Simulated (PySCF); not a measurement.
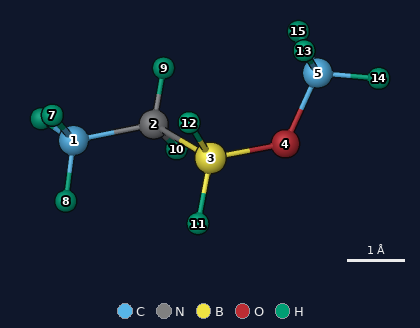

**Figure 1.** The structure as given in the input (ball-and-stick view, seen at a tilt; atoms are numbered from 1 in the order of the input).

# C2H10BNO: excited-state calculation

- system: C2H10BNO, SMILES C[NH2+][BH2-]OC
- method: TDDFT HF/cc-pVDZ, vertical, gas phase, core orbitals frozen in the response (PySCF 2.14.0)

The geometry comes from this level: GFN2-xTB. It belongs to a series of runs on one base structure; here: HF/cc-pVDZ; 3 states; level_shift 0.1.

### Log
```
final grid: 109544 points
cycle   1  E = -235.4692205191  dE =  7.500e-01  |g| = 6.665e-01  |ddm| = 5.846e+00
cycle   2  E = -235.5668167594  dE = -9.760e-02  |g| = 3.216e-01  |ddm| = 1.336e+00
cycle   3  E = -235.5869188659  dE = -2.010e-02  |g| = 5.667e-02  |ddm| = 4.616e-01
cycle   4  E = -235.5880538265  dE = -1.135e-03  |g| = 1.428e-02  |ddm| = 1.438e-01
cycle   5  E = -235.5881333000  dE = -7.947e-05  |g| = 3.751e-03  |ddm| = 3.377e-02
cycle   6  E = -235.5881407558  dE = -7.456e-06  |g| = 1.082e-03  |ddm| = 1.075e-02
cycle   7  E = -235.5881415007  dE = -7.449e-07  |g| = 3.552e-04  |ddm| = 3.652e-03
cycle   8  E = -235.5881415763  dE = -7.565e-08  |g| = 1.104e-04  |ddm| = 1.134e-03
cycle   9  E = -235.5881415845  dE = -8.214e-09  |g| = 2.654e-05  |ddm| = 4.045e-04
cycle  10  E = -235.5881415851  dE = -5.944e-10  |g| = 6.839e-06  |ddm| = 1.137e-04
level shift removed, Fock matrix diagonalised once more
converged SCF energy = -235.5881415851

Static polarisability (au): isotropic 46.574, principal 42.425 44.100 53.197

Singlet excitations
state   eV       nm        f      main configurations
  1   9.0792    136.6   0.00458   H->L 0.75, H->L+1 0.12
  2   9.8425    126.0   0.01584   H-1->L 0.78
  3  10.2671    120.8   0.07135   H->L+1 0.42, H-3->L 0.19, H->L+4 0.12

Triplet excitations (Tamm-Dancoff, eV): 8.5650 9.3220 9.4117 9.8103 9.9118
```

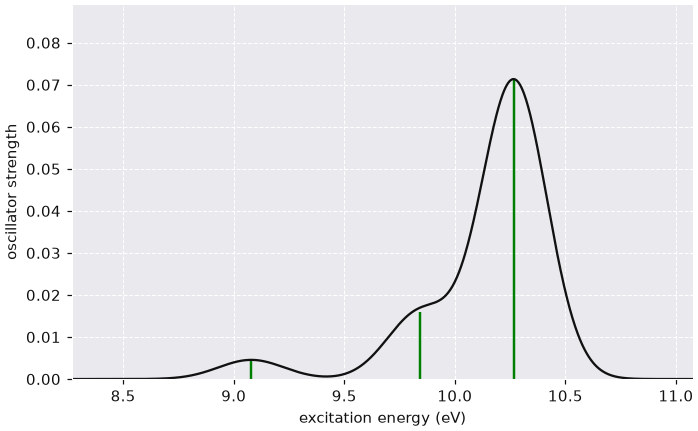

**Figure 2.** Computed excitations as sticks (degenerate states added up, dark ones marked on the axis), with a Gaussian envelope of 0.35 eV full width at half maximum, scaled to the tallest. Of the 3 states the lowest lies at 9.08 eV (f = 0.005); the strongest line is at 10.27 eV, or 121 nm (f = 0.071).

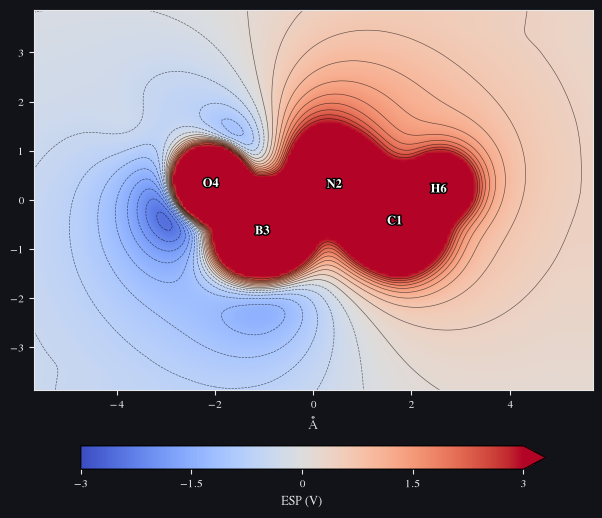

**Figure 3.** Molecular electrostatic potential on the plane of atoms N2, B3 and O4.

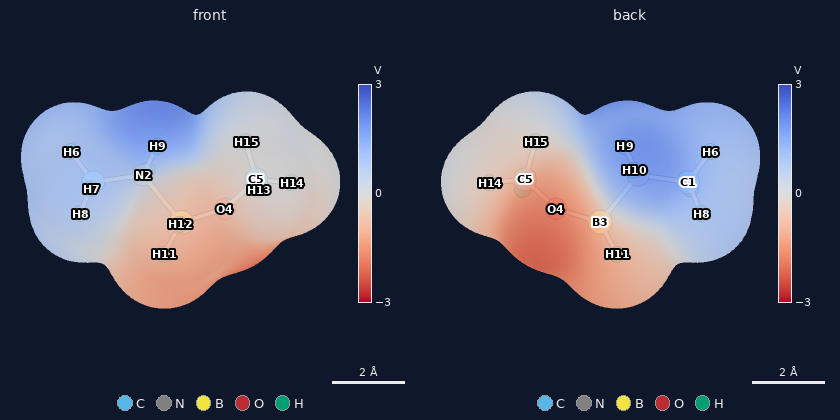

**Figure 4.** The molecular electrostatic potential painted on the density surface at 0.001 e/bohr³, seen face on and from behind; the colour scale runs from red (negative) to blue (positive). A positive charge is drawn to the negative regions and a negative charge to the positive ones. Its dipole moment is 5.13 D.

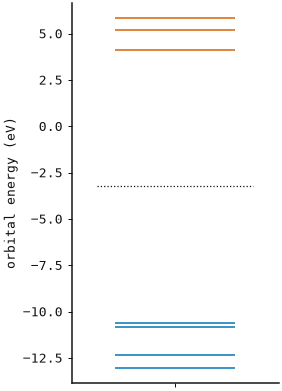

**Figure 5.** Orbital energies near the frontier; the dotted line parts filled from empty levels, and levels within 0.02 eV of each other stand side by side. Highest filled −10.62 eV, lowest empty 4.14 eV, 14.76 eV apart.

The run was set up as follows.

### The input
```
{"job": {"kind": "uv", "xc": "HF", "basis": "cc-pVDZ", "nstates": 3, "ntriplets": 5, "tda": false, "scf": {"level_shift": 0.1}}, "charge": 0, "multiplicity": 1}
C     -2.208244    -0.158006     0.049800
N     -0.891814     0.391483    -0.236243
B      0.316200    -0.756100    -0.762077
O      1.426837     0.048833    -1.135365
C      2.332866     0.465416    -0.161510
H     -2.921000     0.610674     0.359702
H     -2.115715    -0.900641     0.839513
H     -2.581033    -0.657063    -0.842017
H     -0.497057     0.847483     0.580185
H     -0.920361     1.061652    -0.998475
H     -0.178365    -1.250757    -1.718375
H      0.459365    -1.458400     0.195182
H      2.560874    -0.334816     0.553081
H      3.257872     0.767705    -0.659219
H      1.955161     1.330527     0.408250
```

The first line tells a small driver script what to run in PySCF; the rest is the geometry in Å.

Launched with:
```bash
OMP_NUM_THREADS=1 python <driver script> task.json out
```

### Key numbers

| quantity | value |
| --- | --- |
| outcome | converged |
| total energy | −235.588142 hartree |
| HOMO | −10.62 eV |
| LUMO | 4.14 eV |
| dipole moment | 5.13 D |
| mean polarisability | 46.57 a.u. |
| lowest singlet excitation | 9.08 eV |
| hardware | 1 CPU thread, shared host |
| wall time | 7.5 s |
| peak memory | 0.51 GiB |

### Remarks

Settings chosen away from the usual ones: HF/cc-pVDZ; 3 states; level_shift 0.1.

Hardware: one thread of Intel Xeon Platinum 8488C. The machine was shared with other jobs.
